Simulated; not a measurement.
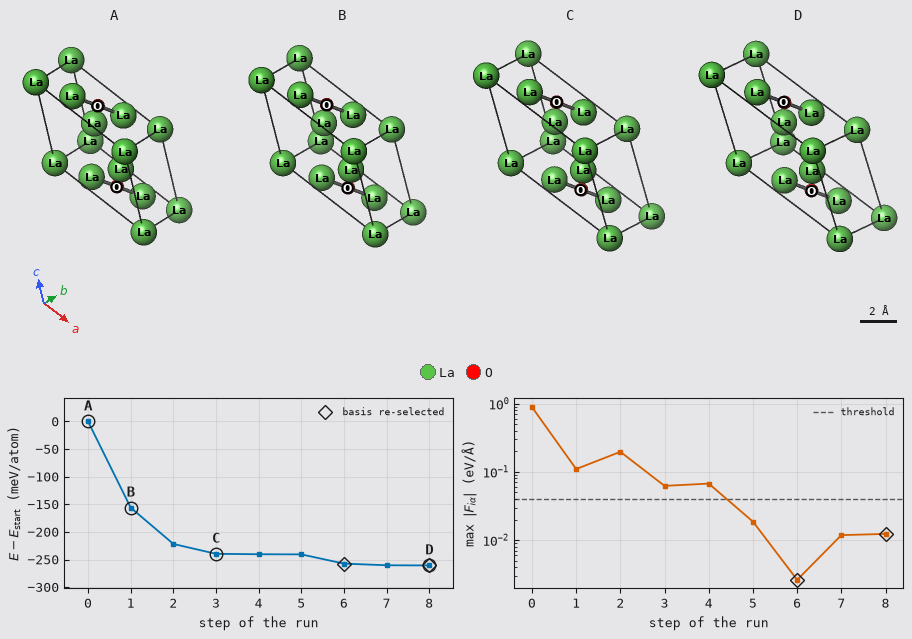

Frames of a relaxation of crystalline La5O (a generated structure, set up in I4/mmm) (coarse preliminary run), marked on the history of the run. Style: ball-and-stick. Shown: the cell of the calculation, slightly off an axis.

Method: DFT PBE, scalar-relativistic, plane waves, PAW.

Input
```yaml
crystal:
  lattice:
    - [-3.08842935, 3.08842935, 4.7343953]
    - [3.08842935, -3.08842935, 4.7343953]
    - [3.08842935, 3.08842935, -4.7343953]
  atoms:
    - { symbol: La, position: [0.75, 0.25, 0.5] }
    - { symbol: La, position: [0.25, 0.75, 0.5] }
    - { symbol: La, position: [0.29490105, 0.29490105, 0.0] }
    - { symbol: La, position: [0.70509895, 0.70509895, 0.0] }
    - { symbol: La, position: [0.0, 0.0, 0.0] }
    - { symbol: O, position: [0.5, 0.5, 0.0] }
basis:
  ecutwfc: 420
kpoints:
  mp_grid: { grid: [4, 4, 4] }
hamiltonian:
  xc: pbe
scf:
  occupations: { method: gaussian, width: 0.1 }
  lower_state_search: "off"
output:
  forces: true
  stress: true
  eigenvalues: true
relax:
  adjacent_minimum: "off"
  f_tol: 0.04
  max_steps: 70
  cell: { stress_tol: 0.4 }
```

Command:
```bash
dft run input.yaml --threads 1 --pin off --max-ram 2560MiB --backend cpu --events-out ev --progress --plain --runs-dir out
```

Describe the path.

The largest moves relative to the cell, 0.21 Å, are those of La3 and La4. La3 goes along [1 1 0]. O stays in place. The volume changes by +31.1 %, with a = b = c 6.441 → 7.212 Å (+12.0 %), α 122.7° → 126.1°, β 122.7° → 126.1°, γ 85.4° → 79.8°. Near-neighbour distances that change, for instance: La3–La5 2.792 → 3.473 Å, La1–La3 3.118 → 3.346 Å, La3–O6 1.942 → 2.060 Å. The space group stays I4/mmm (No. 139). Over 6 accepted moves (8 points after the start) the energy falls by 261 meV per atom. Largest force component: 0.89 eV/Å at the start, 0.012 eV/Å at the end. Pressure: 10.63 GPa at the start and 0.24 GPa at the end. At 2 points the geometry stayed and the basis and grid were re-selected for the new cell (energy shift of 16.7 meV per atom at most each time). Cost: 3.3 min on 1 thread of Intel(R) Xeon(R) Processor @ 2.50GHz (Skylake/Cascade Lake) (shared host), peak memory 0.54 GiB. Energy changes below include the shifts from bases selected anew. From step 0 to 1: La atoms move most (0.03 Å), volume +8.7 %, energy −156 meV per atom. From step 1 to 3: La atoms move most (0.12 Å), volume +17.7 %, energy −83.6 meV per atom. From step 3 to 8: La atoms move most (0.06 Å), volume +2.5 %, energy −21.0 meV per atom.

Limits of the set-up: without a dispersion correction the spacing of layers or molecules that only dispersion holds together is unreliable.
